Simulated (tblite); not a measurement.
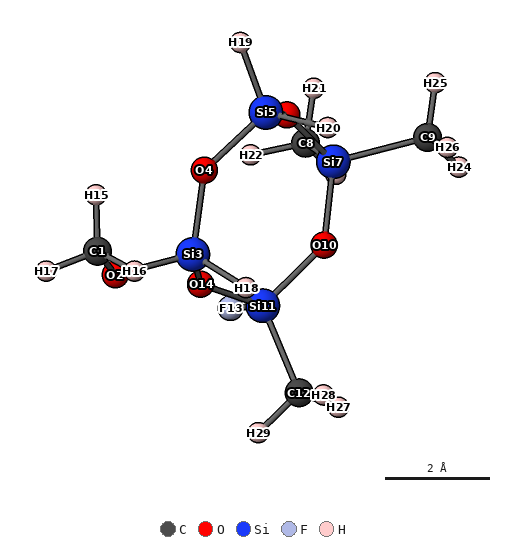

Fig. 1: The input geometry (ball-and-stick view, seen at a tilt; atoms are numbered from 1 in the order of the input).

Run report: C4H15FO5Si4, geometry relaxation (part 1 of 2)

C4H15FO5Si4, computed with GFN2-xTB geometry optimisation, gas phase (tblite 0.8.0).

### Input
```
{"job": {"xc": "GFN2-xTB", "basis": "xTB", "kind": "relax"}, "charge": 0, "multiplicity": 1}
C      4.475600    -1.579800    -0.887200
O      3.512700    -0.616200    -1.334400
Si     2.178200    -0.361000    -0.390500
O      1.375000    -1.769300    -0.137000
Si     0.065400    -2.335400     0.713100
O     -1.328000    -1.617200     0.170000
Si    -2.168900    -0.187300     0.304500
C     -3.399600    -0.032300    -1.091200
C     -3.135300    -0.176800     1.920900
O     -1.096800     1.077700     0.302200
Si    -0.005600     1.807000    -0.718200
C      0.665600     3.376700     0.003800
F     -0.799000     2.204200    -2.045400
O      1.190400     0.739500    -1.130500
H      4.032200    -2.575400    -0.858100
H      4.872900    -1.313000     0.108600
H      5.296300    -1.583200    -1.598700
H      2.612200     0.185800     0.907000
H     -0.040500    -3.796200     0.529700
H      0.250300    -2.050200     2.155600
H     -4.130100    -0.852800    -1.060600
H     -2.898700    -0.062100    -2.062500
H     -3.950600     0.913100    -1.011000
H     -3.713600     0.750000     2.016000
H     -3.842100    -1.006400     1.957400
H     -2.474400    -0.256800     2.782200
H     -0.135100     4.090000     0.223700
H      1.210500     3.188600     0.937000
H      1.361100     3.866900    -0.695400
```

The first line tells a small driver script what to run in tblite; the rest is the geometry in Å.

Hardware: 1 CPU thread, shared host.

Run as:
```bash
OMP_NUM_THREADS=1 python <driver script> task.json out
```

### Output
```
step      E/eV     max force
  0   -1326.03736    2.016
  1   -1326.17648    0.783
  2   -1326.23918    0.517
  3   -1326.28274    0.473
  4   -1326.31564    0.350
  5   -1326.33766    0.374
  6   -1326.36648    0.447
  7   -1326.39861    0.488
  8   -1326.42068    0.338
  9   -1326.43130    0.191
 10   -1326.43797    0.166
 11   -1326.44409    0.220
 12   -1326.45060    0.179
 13   -1326.45629    0.141
 14   -1326.46119    0.165
 15   -1326.46615    0.152
 16   -1326.47179    0.158
 17   -1326.47769    0.165
 18   -1326.48314    0.149
 19   -1326.48795    0.137
 20   -1326.49261    0.134
 21   -1326.49773    0.134
 22   -1326.50394    0.168
 23   -1326.51149    0.197
 24   -1326.51897    0.196
 25   -1326.52422    0.119
 26   -1326.52733    0.092
 27   -1326.52959    0.116
 28   -1326.53199    0.114
 29   -1326.53464    0.103
 30   -1326.53708    0.100
 31   -1326.53915    0.116
 32   -1326.54123    0.134
 33   -1326.54359    0.120
 34   -1326.54617    0.100
 35   -1326.54865    0.089
 36   -1326.55067    0.091
 37   -1326.55227    0.102
 38   -1326.55372    0.085
 39   -1326.55517    0.082
 40   -1326.55662    0.076
 41   -1326.55791    0.071
 42   -1326.55892    0.058
 43   -1326.55982    0.054
 44   -1326.56075    0.070
 45   -1326.56166    0.065
 46   -1326.56249    0.059
 47   -1326.56330    0.057
 48   -1326.56428    0.094
 49   -1326.56553    0.118
 50   -1326.56694    0.099
 51   -1326.56812    0.069
 52   -1326.56886    0.056
 53   -1326.56973    0.068
 54   -1326.57073    0.079
 55   -1326.57166    0.060
 56   -1326.57233    0.046
 57   -1326.57293    0.051
 58   -1326.57375    0.073
 59   -1326.57481    0.088
 60   -1326.57582    0.082
 61   -1326.57656    0.060
 62   -1326.57716    0.058
 63   -1326.57787    0.056
 64   -1326.57874    0.092
 65   -1326.57957    0.074
 66   -1326.58027    0.052
 67   -1326.58076    0.049
 68   -1326.58137    0.071
 69   -1326.58209    0.073
 70   -1326.58283    0.067
 71   -1326.58344    0.054
 72   -1326.58406    0.067
 73   -1326.58489    0.078
 74   -1326.58602    0.093
 75   -1326.58715    0.088
 76   -1326.58792    0.073
 77   -1326.58840    0.103
 78   -1326.58901    0.073
 79   -1326.58982    0.041
 80   -1326.59054    0.040
 81   -1326.59109    0.043
 82   -1326.59140    0.041
 83   -1326.59181    0.045
 84   -1326.59226    0.059
 85   -1326.59268    0.049
 86   -1326.59299    0.041
 87   -1326.59326    0.035
 88   -1326.59326    0.035
 89   -1326.59338    0.028
 90   -1326.59371    0.031
 91   -1326.59380    0.026
 92   -1326.59395    0.024
 93   -1326.59403    0.021
 94   -1326.59415    0.022
 95   -1326.59427    0.027
 96   -1326.59440    0.030
 97   -1326.59453    0.025
 98   -1326.59467    0.029
 99   -1326.59484    0.036
100   -1326.59503    0.034
101   -1326.59522    0.029
102   -1326.59537    0.027
103   -1326.59552    0.030
104   -1326.59567    0.032
105   -1326.59581    0.025
106   -1326.59593    0.021
107   -1326.59602    0.022
108   -1326.59610    0.027
109   -1326.59618    0.026
110   -1326.59628    0.027
111   -1326.59640    0.027
112   -1326.59652    0.028
113   -1326.59664    0.032
114   -1326.59675    0.027
115   -1326.59686    0.027
116   -1326.59698    0.025
117   -1326.59711    0.023
118   -1326.59720    0.020
119   -1326.59729    0.022
120   -1326.59738    0.022
121   -1326.59749    0.026
122   -1326.59759    0.024
123   -1326.59767    0.021
124   -1326.59775    0.022
125   -1326.59784    0.026
126   -1326.59795    0.026
127   -1326.59806    0.023
128   -1326.59815    0.020
129   -1326.59823    0.016
130   -1326.59830    0.022
131   -1326.59838    0.024
132   -1326.59847    0.020
133   -1326.59856    0.020
134   -1326.59863    0.017
135   -1326.59868    0.017
136   -1326.59875    0.017
137   -1326.59882    0.018
138   -1326.59890    0.019
139   -1326.59897    0.017
140   -1326.59903    0.016
141   -1326.59907    0.014
142   -1326.59912    0.014
143   -1326.59917    0.014
144   -1326.59921    0.012
145   -1326.59925    0.011
146   -1326.59928    0.011
147   -1326.59931    0.012
148   -1326.59934    0.012
149   -1326.59938    0.014
150   -1326.59943    0.014
151   -1326.59949    0.017
152   -1326.59956    0.016
153   -1326.59965    0.017
154   -1326.59973    0.017
155   -1326.59981    0.016
156   -1326.59986    0.017
157   -1326.59991    0.018
158   -1326.59996    0.016
159   -1326.60002    0.016
160   -1326.60008    0.014
161   -1326.60014    0.014
162   -1326.60021    0.020
163   -1326.60028    0.022
164   -1326.60037    0.021
165   -1326.60048    0.019
166   -1326.60060    0.021
167   -1326.60071    0.018
168   -1326.60084    0.022
169   -1326.60101    0.027
170   -1326.60121    0.029
171   -1326.60143    0.027
172   -1326.60156    0.024
173   -1326.60168    0.025
174   -1326.60181    0.027
175   -1326.60207    0.033
176   -1326.60231    0.033
177   -1326.60250    0.025
178   -1326.60265    0.030
179   -1326.60283    0.031
180   -1326.60305    0.041
181   -1326.60330    0.034
182   -1326.60351    0.033
183   -1326.60364    0.024
184   -1326.60375    0.024
185   -1326.60389    0.026
186   -1326.60401    0.021
187   -1326.60411    0.019
188   -1326.60419    0.020
189   -1326.60428    0.021
190   -1326.60438    0.017
191   -1326.60445    0.016
192   -1326.60454    0.018
193   -1326.60462    0.019
194   -1326.60471    0.020
195   -1326.60479    0.022
196   -1326.60486    0.018
197   -1326.60495    0.024
198   -1326.60504    0.023
199   -1326.60518    0.020
200   -1326.60525    0.023
201   -1326.60541    0.025
202   -1326.60557    0.034
203   -1326.60576    0.040
204   -1326.60595    0.037
205   -1326.60618    0.040
206   -1326.60646    0.042
207   -1326.60651    0.058
208   -1326.60697    0.035
209   -1326.60716    0.026
210   -1326.60749    0.033
211   -1326.60773    0.041
212   -1326.60818    0.043
213   -1326.60864    0.041
214   -1326.60911    0.042
215   -1326.60948    0.042
216   -1326.60982    0.050
217   -1326.61035    0.051
218   -1326.61093    0.050
219   -1326.61168    0.049
220   -1326.61216    0.055
221   -1326.61317    0.081
222   -1326.61408    0.075
223   -1326.61479    0.079
224   -1326.61541    0.131
225   -1326.61599    0.053
226   -1326.61656    0.048
227   -1326.61754    0.046
228   -1326.61811    0.064
229   -1326.61887    0.055
230   -1326.61997    0.051
231   -1326.62043    0.060
232   -1326.62124    0.052
233   -1326.62178    0.050
234   -1326.62226    0.047
235   -1326.62273    0.046
236   -1326.62339    0.053
237   -1326.62399    0.061
238   -1326.62450    0.045
239   -1326.62492    0.040
240   -1326.62540    0.045
241   -1326.62604    0.064
242   -1326.62676    0.067
243   -1326.62751    0.048
244   -1326.62801    0.042
245   -1326.62847    0.054
246   -1326.62904    0.054
247   -1326.62971    0.051
248   -1326.63023    0.039
249   -1326.63058    0.037
250   -1326.63089    0.038
251   -1326.63130    0.034
252   -1326.63178    0.033
253   -1326.63213    0.033
254   -1326.63241    0.036
255   -1326.63260    0.031
256   -1326.63278    0.025
257   -1326.63300    0.028
258   -1326.63321    0.029
259   -1326.63343    0.037
260   -1326.63365    0.029
261   -1326.63386    0.025
262   -1326.63406    0.029
263   -1326.63429    0.033
264   -1326.63458    0.042
265   -1326.63492    0.040
266   -1326.63523    0.032
267   -1326.63552    0.039
268   -1326.63580    0.042
269   -1326.63614    0.046
270   -1326.63651    0.044
271   -1326.63698    0.037
272   -1326.63742    0.039
273   -1326.63778    0.035
274   -1326.63812    0.041
275   -1326.63841    0.027
276   -1326.63865    0.036
277   -1326.63887    0.032
278   -1326.63907    0.034
279   -1326.63927    0.034
280   -1326.63950    0.032
281   -1326.63981    0.034
282   -1326.64007    0.028
283   -1326.64034    0.028
284   -1326.64058    0.030
285   -1326.64080    0.030
286   -1326.64099    0.032
287   -1326.64117    0.039
288   -1326.64135    0.042
289   -1326.64156    0.037
290   -1326.64178    0.028
291   -1326.64199    0.025
292   -1326.64218    0.032
293   -1326.64237    0.038
294   -1326.64260    0.034
295   -1326.64285    0.039
296   -1326.64312    0.034
297   -1326.64335    0.034
298   -1326.64356    0.032
299   -1326.64377    0.031
300   -1326.64401    0.034
301   -1326.64430    0.040
302   -1326.64458    0.046
303   -1326.64474    0.043
304   -1326.64494    0.023
305   -1326.64510    0.027
306   -1326.64530    0.044
307   -1326.64549    0.048
308   -1326.64568    0.036
309   -1326.64582    0.030
310   -1326.64597    0.026
311   -1326.64614    0.030
312   -1326.64631    0.025
313   -1326.64646    0.023
314   -1326.64660    0.024
315   -1326.64676    0.029
316   -1326.64694    0.029
317   -1326.64714    0.025
318   -1326.64732    0.027
319   -1326.64749    0.033
320   -1326.64765    0.037
321   -1326.64781    0.034
322   -1326.64797    0.029
323   -1326.64813    0.025
324   -1326.64830    0.031
325   -1326.64849    0.040
326   -1326.64870    0.044
327   -1326.64891    0.040
328   -1326.64913    0.032
329   -1326.64936    0.031
330   -1326.64960    0.039
331   -1326.64986    0.049
332   -1326.65017    0.058
333   -1326.65059    0.065
334   -1326.65109    0.067
335   -1326.65169    0.075
336   -1326.65231    0.071
337   -1326.65296    0.073
338   -1326.65353    0.068
339   -1326.65402    0.068
340   -1326.65440    0.060
341   -1326.65471    0.041
342   -1326.65496    0.033
343   -1326.65518    0.040
344   -1326.65538    0.033
345   -1326.65560    0.041
346   -1326.65585    0.039
347   -1326.65611    0.037
348   -1326.65634    0.040
349   -1326.65657    0.031
350   -1326.65679    0.034
351   -1326.65701    0.035
352   -1326.65722    0.025
353   -1326.65742    0.026
354   -1326.65761    0.025
355   -1326.65784    0.042
356   -1326.65809    0.037
357   -1326.65835    0.030
358   -1326.65855    0.029
359   -1326.65875    0.029
360   -1326.65895    0.042
361   -1326.65923    0.042
362   -1326.65953    0.051
363   -1326.65988    0.037
364   -1326.66023    0.033
365   -1326.66062    0.046
366   -1326.66097    0.045
367   -1326.66137    0.047
368   -1326.66164    0.035
369   -1326.66189    0.035
370   -1326.66210    0.031
371   -1326.66243    0.042
372   -1326.66270    0.038
373   -1326.66296    0.039
374   -1326.66321    0.034
375   -1326.66356    0.044
376   -1326.66401    0.060
377   -1326.66458    0.048
378   -1326.66500    0.039
379   -1326.66536    0.045
380   -1326.66574    0.048
381   -1326.66636    0.058
382   -1326.66702    0.054
383   -1326.66761    0.048
384   -1326.66803    0.038
385   -1326.66838    0.040
386   -1326.66867    0.048
387   -1326.66897    0.034
388   -1326.66922    0.028
389   -1326.66937    0.029
390   -1326.66962    0.026
391   -1326.66986    0.029
392   -1326.67005    0.021
393   -1326.67020    0.026
394   -1326.67036    0.023
395   -1326.67056    0.023
396   -1326.67073    0.025
397   -1326.67087    0.022
398   -1326.67101    0.028
399   -1326.67116    0.029
400   -1326.67134    0.031
401   -1326.67151    0.030
402   -1326.67167    0.030
403   -1326.67184    0.034
404   -1326.67202    0.025
405   -1326.67220    0.023
406   -1326.67236    0.024
407   -1326.67253    0.026
408   -1326.67271    0.031
409   -1326.67291    0.041
410   -1326.67309    0.037
411   -1326.67323    0.027
412   -1326.67336    0.028
413   -1326.67349    0.026
414   -1326.67365    0.032
415   -1326.67384    0.035
416   -1326.67402    0.026
417   -1326.67419    0.025
418   -1326.67436    0.026
419   -1326.67456    0.028
420   -1326.67477    0.034
421   -1326.67499    0.035
422   -1326.67517    0.031
423   -1326.67534    0.023
424   -1326.67550    0.025
425   -1326.67565    0.023
426   -1326.67579    0.028
427   -1326.67590    0.026
428   -1326.67598    0.021
429   -1326.67606    0.023
430   -1326.67618    0.028
431   -1326.67625    0.025
432   -1326.67635    0.017
433   -1326.67642    0.016
434   -1326.67648    0.014
435   -1326.67654    0.015
436   -1326.67662    0.019
437   -1326.67671    0.021
438   -1326.67680    0.018
439   -1326.67687    0.016
440   -1326.67693    0.015
441   -1326.67698    0.016
442   -1326.67703    0.017
443   -1326.67707    0.011
444   -1326.67710    0.010
445   -1326.67713    0.012
446   -1326.67717    0.016
447   -1326.67721    0.015
448   -1326.67724    0.012
449   -1326.67727    0.013
450   -1326.67729    0.012
451   -1326.67731    0.012
452   -1326.67733    0.010
453   -1326.67735    0.008
454   -1326.67736    0.006
455   -1326.67737    0.006
456   -1326.67738    0.007
457   -1326.67739    0.007
458   -1326.67740    0.005
459   -1326.67740    0.006
460   -1326.67741    0.005
461   -1326.67741    0.005
462   -1326.67742    0.006
463   -1326.67743    0.006
464   -1326.67743    0.005
465   -1326.67744    0.006
466   -1326.67744    0.005
467   -1326.67745    0.007
468   -1326.67746    0.006
469   -1326.67746    0.005
470   -1326.67747    0.005
471   -1326.67747    0.004
472   -1326.67748    0.006
473   -1326.67748    0.005
474   -1326.67749    0.005
475   -1326.67750    0.006
476   -1326.67751    0.007
477   -1326.67752    0.007
478   -1326.67753    0.006
479   -1326.67754    0.005
480   -1326.67755    0.007
481   -1326.67756    0.008
482   -1326.67757    0.006
483   -1326.67758    0.005
484   -1326.67758    0.004
485   -1326.67759    0.005
486   -1326.67759    0.006
487   -1326.67760    0.004
```

### Trajectory as extended XYZ (Å, eV, eV/Å), 12 frames, from step=0 to step=487
```
29
Properties=species:S:1:pos:R:3:forces:R:3 step=0 energy=-1326.03736
C     4.4756   -1.5798   -0.8872   -0.2960   0.5490  -0.0970
O     3.5127   -0.6162   -1.3344   -0.5040  -0.4700   1.0150
Si    2.1782   -0.3610   -0.3905   -0.2010   0.1880  -0.5660
O     1.3750   -1.7693   -0.1370   -0.4040   0.2140   0.4640
Si    0.0654   -2.3354    0.7131   -0.3130   0.5630  -0.3630
O    -1.3280   -1.6172    0.1700    0.7060   0.0650   0.5030
Si   -2.1689   -0.1873    0.3045    0.9510  -0.2930   0.0690
C    -3.3996   -0.0323   -1.0912   -0.4650  -0.1340  -0.6190
C    -3.1353   -0.1768    1.9209   -0.1180   0.2660   0.3960
O    -1.0968    1.0777    0.3022    0.5350   0.2290  -0.8060
Si   -0.0056    1.8070   -0.7182   -0.0020  -1.9030   0.6660
C     0.6656    3.3767    0.0038    0.4530   0.7440   0.4570
F    -0.7990    2.2042   -2.0454   -0.0740  -0.1990  -0.3490
O     1.1904    0.7395   -1.1305   -0.0910   0.0330   0.5530
H     4.0322   -2.5754   -0.8581   -0.0460   0.0880   0.1210
H     4.8729   -1.3130    0.1086   -0.2880  -0.1090  -0.3820
H     5.2963   -1.5832   -1.5987    0.0210   0.1050  -0.1310
H     2.6122    0.1858    0.9070   -0.1320  -0.1090  -0.2040
H    -0.0405   -3.7962    0.5297    0.0280   0.4800  -0.3120
H     0.2503   -2.0502    2.1556    0.0160   0.0880  -0.3540
H    -4.1301   -0.8528   -1.0606    0.2430   0.3470  -0.0910
H    -2.8987   -0.0621   -2.0625   -0.2250   0.0710   0.1520
H    -3.9506    0.9131   -1.0110    0.2090  -0.3480  -0.1100
H    -3.7136    0.7500    2.0160    0.2060  -0.3110   0.0520
H    -3.8421   -1.0064    1.9574    0.1850   0.1380  -0.0150
H    -2.4744   -0.2568    2.7822   -0.1570   0.0200  -0.0070
H    -0.1351    4.0900    0.2237    0.2320  -0.1890  -0.0490
H     1.2105    3.1886    0.9370   -0.1550   0.1410  -0.3050
H     1.3611    3.8669   -0.6954   -0.3140  -0.2600   0.3120
29
Properties=species:S:1:pos:R:3:forces:R:3 step=44 energy=-1326.56075
C     4.3905   -1.5278   -1.0030   -0.0100   0.0080  -0.0040
O     3.3443   -0.6124   -1.1382   -0.0200  -0.0050  -0.0110
Si    2.1337   -0.3221   -0.1226    0.0340   0.0100   0.0400
O     1.3569   -1.6818    0.2757    0.0020   0.0470  -0.0080
Si   -0.0308   -2.3777    0.7388    0.0180   0.0110  -0.0040
O    -1.3463   -1.5637    0.2799   -0.0150   0.0120   0.0040
Si   -2.1865   -0.1665    0.3079   -0.0500   0.0080   0.0110
C    -3.3007   -0.1363   -1.2243    0.0170  -0.0170   0.0340
C    -3.0116   -0.0031    2.0097    0.0090   0.0070  -0.0290
O    -1.1501    1.1020    0.2318   -0.0110   0.0000   0.0440
Si    0.0055    1.7119   -0.7004    0.0100   0.0030  -0.0070
C     0.6028    3.3297    0.0481   -0.0040   0.0020  -0.0040
F    -0.6256    1.9222   -2.1662    0.0120   0.0040  -0.0070
O     1.2076    0.6811   -0.9777    0.0450  -0.0020  -0.0030
H     4.0114   -2.5496   -0.9317   -0.0280   0.0290   0.0210
H     4.9789   -1.3122   -0.1084   -0.0070   0.0060  -0.0070
H     5.0246   -1.4363   -1.8856    0.0090  -0.0090   0.0090
H     2.5501    0.3121    1.1261    0.0120  -0.0500  -0.0480
H    -0.0979   -3.6299    0.0051   -0.0100  -0.0480  -0.0230
H     0.0187   -2.4266    2.1971   -0.0050  -0.0370   0.0160
H    -3.9878   -0.9753   -1.2589    0.0050  -0.0020   0.0000
H    -2.6893   -0.1607   -2.1228   -0.0340  -0.0030   0.0020
H    -3.8861    0.7781   -1.2536    0.0080  -0.0270   0.0000
H    -3.5537    0.9311    2.1120    0.0110  -0.0040  -0.0110
H    -3.7141   -0.8123    2.1825    0.0310   0.0120  -0.0170
H    -2.2618   -0.0405    2.7958   -0.0430   0.0030   0.0100
H    -0.2174    4.0114    0.2427   -0.0230   0.0110  -0.0210
H     1.1242    3.1649    0.9848    0.0210  -0.0010   0.0060
H     1.2902    3.8179   -0.6337    0.0170   0.0320   0.0070
29
Properties=species:S:1:pos:R:3:forces:R:3 step=88 energy=-1326.59326
C     4.3631   -1.6184   -1.0243   -0.0140  -0.0020   0.0060
O     3.3354   -0.6785   -1.1360   -0.0080  -0.0050  -0.0080
Si    2.2308   -0.3035   -0.0276    0.0150   0.0120   0.0180
O     1.3779   -1.5914    0.4441    0.0060   0.0030  -0.0180
Si    0.0015   -2.4313    0.5848    0.0070  -0.0060   0.0030
O    -1.3235   -1.5167    0.4915    0.0000  -0.0090  -0.0040
Si   -2.1750   -0.1355    0.3695   -0.0040   0.0080   0.0050
C    -3.2816   -0.2748   -1.1641    0.0160   0.0050   0.0080
C    -3.0754    0.1565    2.0122    0.0020  -0.0020   0.0000
O    -1.1430    1.1284    0.2110    0.0250  -0.0140  -0.0010
Si    0.0607    1.7546   -0.6484    0.0040   0.0260  -0.0130
C     0.5149    3.4393    0.0589   -0.0020  -0.0050  -0.0070
F    -0.4677    1.8797   -2.1652   -0.0100  -0.0030   0.0020
O     1.3421    0.7948   -0.7995   -0.0210  -0.0110   0.0210
H     3.9704   -2.5946   -0.7316   -0.0100   0.0080  -0.0050
H     5.0899   -1.2991   -0.2732    0.0010  -0.0020  -0.0300
H     4.8525   -1.6962   -1.9965   -0.0060   0.0000   0.0340
H     2.7907    0.2555    1.1949   -0.0210   0.0060   0.0130
H    -0.0705   -3.3736   -0.5265    0.0020   0.0030  -0.0010
H     0.0511   -2.9784    1.9365    0.0050  -0.0060  -0.0070
H    -3.8813   -1.1799   -1.1470    0.0140   0.0120  -0.0030
H    -2.6739   -0.2899   -2.0648   -0.0190  -0.0020  -0.0110
H    -3.9590    0.5701   -1.2423    0.0130  -0.0050   0.0050
H    -3.6312    1.0882    2.0027    0.0070   0.0010  -0.0030
H    -3.7788   -0.6451    2.2110    0.0030   0.0000   0.0000
H    -2.3765    0.1952    2.8426   -0.0060   0.0060   0.0040
H    -0.3580    4.0770    0.1524    0.0010  -0.0140  -0.0040
H     0.9720    3.3552    1.0398   -0.0050  -0.0020  -0.0120
H     1.2223    3.9401   -0.5940    0.0040  -0.0020   0.0090
```

The GFN2-xTB geometry optimisation behind this (29 atoms in its input) took 9.8 s on one thread of Arm Neoverse V1. The machine was shared with other jobs, which can slow a run.
